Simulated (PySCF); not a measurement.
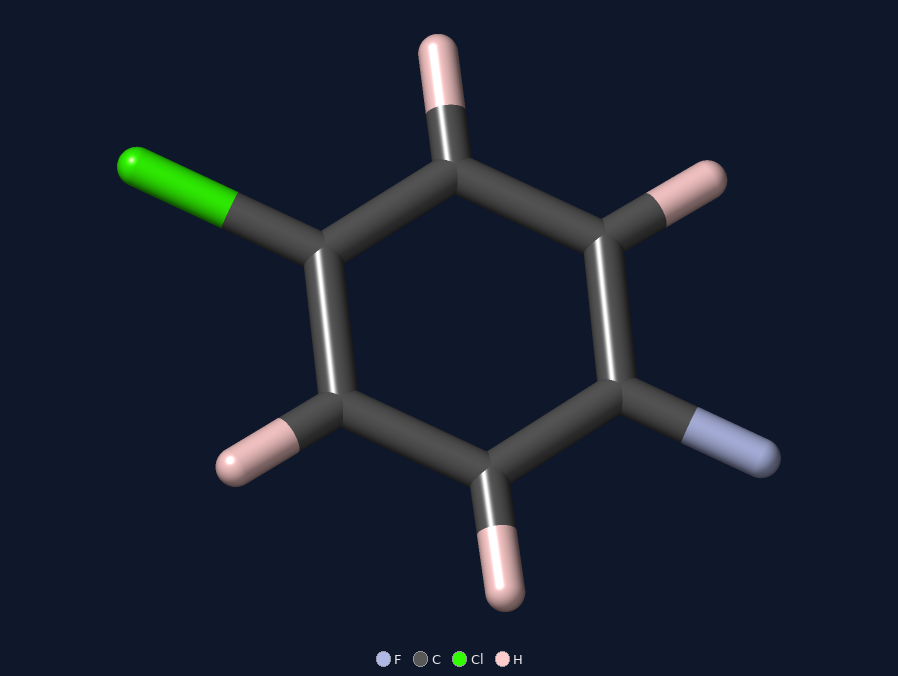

A stick model of a molecule. Every bond is drawn as one stick, whatever its order.

The computed structure is the end point of a PBE0-D3(BJ)/def2-SVP optimisation. No frequency run is at hand to confirm it as a minimum.

Which formula does it have?

Answer. C₆H₄ClF, 12 atoms: 6 carbon, 4 hydrogen, 1 chlorine and 1 fluorine.

Name functional groups in it.

Answer. Among them: C–F bond, C–Cl bond.

Count the bonded pairs by element.

Answer. 6 C–C, 4 C–H, 1 C–F, 1 C–Cl.

The parts below concern this one geometry. Atoms keep their numbers from picture to picture.

Shape

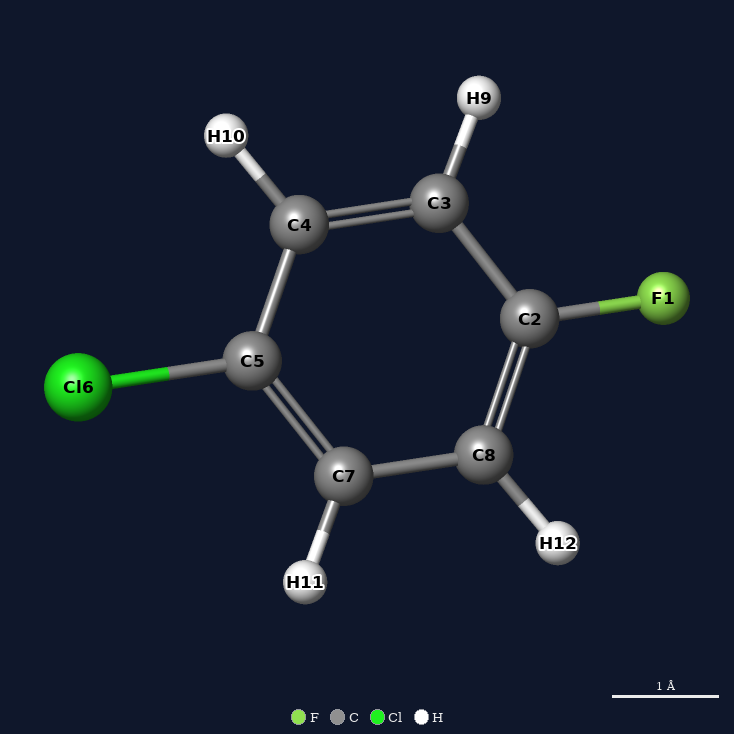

No frequency run is at hand to confirm it as a minimum.

Which atoms are bonded, and how long are the bonds?

```
  bond  length (Å)     order
 F1–C2       1.331    single
 C2–C3       1.390  aromatic
 C2–C8       1.390  aromatic
 C3–C4       1.392  aromatic
 C3–H9       1.091    single
 C4–C5       1.395  aromatic
C4–H10       1.091    single
C5–Cl6       1.732    single
 C5–C7       1.395  aromatic
 C7–C8       1.392  aromatic
C7–H11       1.091    single
C8–H12       1.091    single
```

Spin–spin coupling

No frequency run is at hand to confirm it as a minimum. Properties computed with B3LYP/6-31G* indirect spin-spin coupling, non-relativistic, gas phase (PySCF 2.14.0). Isotopes: 13C, 19F, 1H.

Give the spin–spin coupling constants of these pairs, with the number of bonds between them: F1/C2, F1/C3, F1/H12, F1/C4, F1/H9.

```
   pair  bonds apart  J (Hz)
 F1, C2            1  −190.9
 F1, C3            2    19.0
F1, H12            3     2.6
 F1, C4            3     2.6
 F1, H9            3     2.6
```

Density functionals are unreliable for couplings to fluorine, so those rows may be far off.

Dipole moment

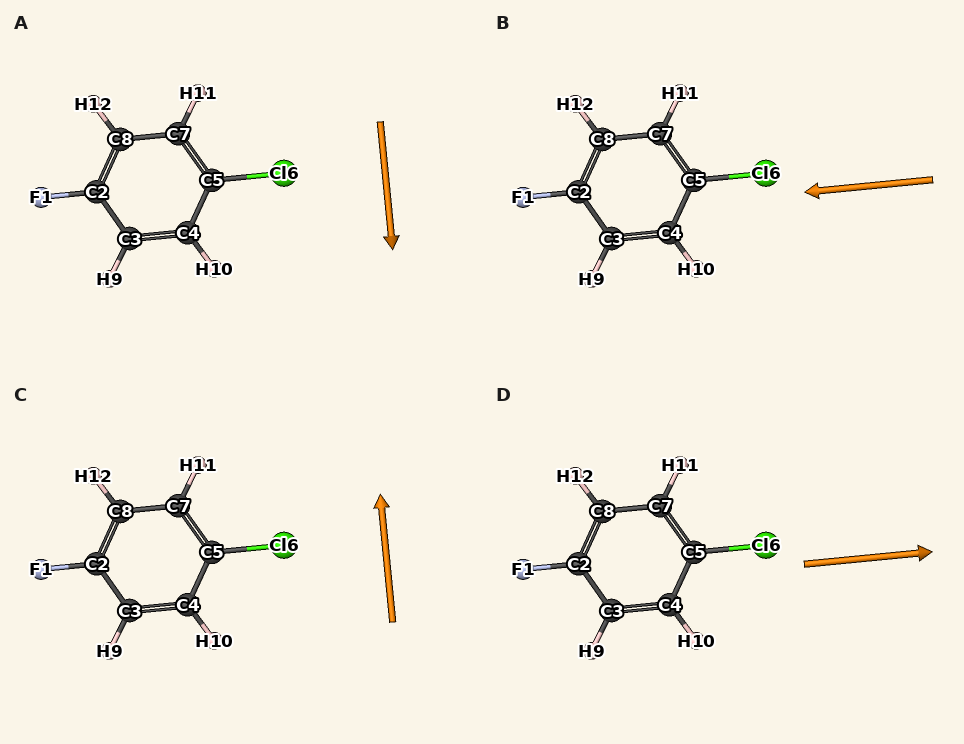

The same molecule four times, each with an arrow. No frequency run is at hand to confirm it as a minimum. Level of theory: B3LYP/6-31G*, gas phase (PySCF 2.14.0).

Which arrow points along the dipole moment, from the negative to the positive end?

Answer. B. The dipole moment is 0.55 D; it points from the side of Cl6 to the side of F1 (the outermost atoms at the two ends).

Quadrupole coupling

No frequency run is at hand to confirm it as a minimum. Electric field gradients from the ground-state density, B3LYP/6-31G* (PySCF 2.14.0), non-relativistic apart from any core potentials.

Give the largest field-gradient component, the quadrupole coupling constant and the asymmetry for 35Cl at Cl6 (Q = −81.7 mb).

```csv
atom,V_zz (a.u.),e²qQ/h (MHz),η
Cl6,3.622,−69.5,0.06
```

Wall times with 12 atoms in the input: B3LYP/6-31G* indirect spin-spin coupling, 52 s; PBE0-D3(BJ)/def2-SVP geometry optimisation, 3.6 min. They ran on one thread (processor not recorded). Each time covers all that its run computed.
